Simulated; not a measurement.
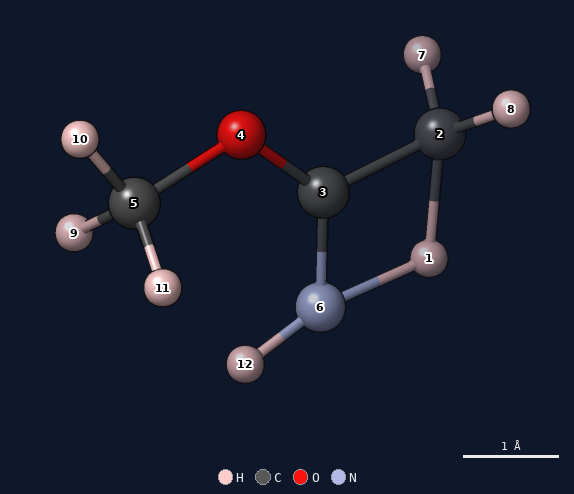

Starting structure of C3H7NO (coarse preliminary run). The picture is a ball-and-stick view, seen from a free direction.

The reaction that was planned forms H1–N6 and breaks H1–C2 (atoms numbered from 1 in input order).

Method: RKS PBE0-D4/def2-SVP.

Input file:
```yaml
crystal:
  periodic: [false, false, false]
  atoms:
    - {symbol: H, position_ang: [-0.354597, -1.753071, -1.044549]}
    - {symbol: C, position_ang: [0.992797, -1.481020, -0.851189]}
    - {symbol: C, position_ang: [0.168346, -0.414138, -0.240951]}
    - {symbol: O, position_ang: [0.641603, 0.644167, 0.396733]}
    - {symbol: C, position_ang: [-0.272301, 1.576614, 0.926610]}
    - {symbol: N, position_ang: [-1.061315, -0.742140, -0.466735]}
    - {symbol: H, position_ang: [1.614232, -1.143539, -1.693249]}
    - {symbol: H, position_ang: [1.577005, -2.065463, -0.125862]}
    - {symbol: H, position_ang: [-0.885852, 2.029320, 0.130449]}
    - {symbol: H, position_ang: [0.318090, 2.360565, 1.415894]}
    - {symbol: H, position_ang: [-0.934866, 1.106074, 1.671372]}
    - {symbol: H, position_ang: [-1.803043, -0.117369, -0.118425]}
basis:
  gaussian: {orbitals: def2-SVP}
hamiltonian: {xc: pbe0, dispersion: d4}
saddle:
  f_tol: 0.04
  max_steps: 70
  order_check: false
  mode_guess:
    - [-1.4895, 0.5462, 0.2849]
    - [0.9707, 0.1960, 0.1393]
    - [0.0000, 0.0000, 0.0000]
    - [0.0000, 0.0000, 0.0000]
    - [0.0000, 0.0000, 0.0000]
    - [0.5188, -0.7422, -0.4242]
    - [0.0000, 0.0000, 0.0000]
    - [0.0000, 0.0000, 0.0000]
    - [0.0000, 0.0000, 0.0000]
    - [0.0000, 0.0000, 0.0000]
    - [0.0000, 0.0000, 0.0000]
    - [0.0000, 0.0000, 0.0000]
```

**What does the optimiser find from here?**

The atom that moves furthest after the best rigid fit is H7 (0.64 Å). Largest moves by element: H 0.64 Å, C 0.16 Å, O 0.08 Å, N 0.05 Å. Some distances before and after: H1–C2 1.388 → 1.527 Å, H1–N6 1.362 → 1.274 Å, C2–C3 1.480 → 1.430 Å, C3–N6 1.293 → 1.324 Å. Bond angles that change, for instance: C3–C2–H8 114.0° → 119.5°, C3–N6–H12 118.2° → 121.7°, O4–C3–N6 128.9° → 126.0°. Among other motions, groups turn about C2–C3 by about 40°. The search converged after 32 steps with a largest force component of 0.0038 eV/Å and a curvature of −18.24 eV/Å² along the mode that it followed.

Final geometry:

```xyz
12

H    -0.4495   -1.8087   -0.7472
C     1.0407   -1.4789   -0.7003
C     0.2327   -0.3906   -0.2462
O     0.6711    0.7046    0.3496
C    -0.2726    1.5556    0.9666
N    -1.0359   -0.7229   -0.4291
H     1.1027   -1.5155   -1.7960
H     1.9960   -1.6861   -0.2039
H    -0.7845    2.1860    0.2210
H     0.2812    2.2042    1.6571
H    -1.0219    0.9682    1.5224
H    -1.7599   -0.0160   -0.5938
```

The end point in the same view:

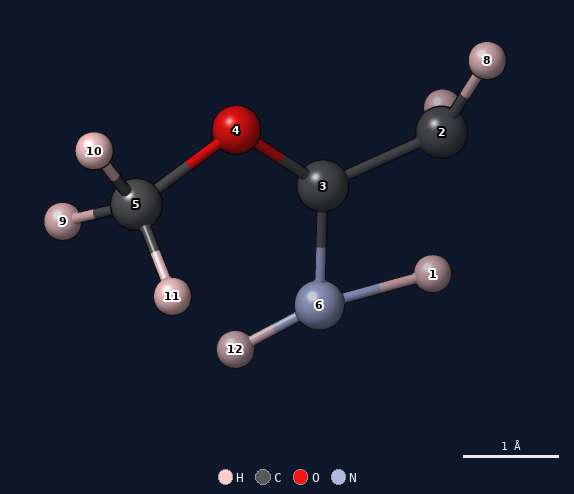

The run behind this (12 atoms in its input) took 1.7 min (wall time) on 4 threads (processor not recorded). The program was a development build.
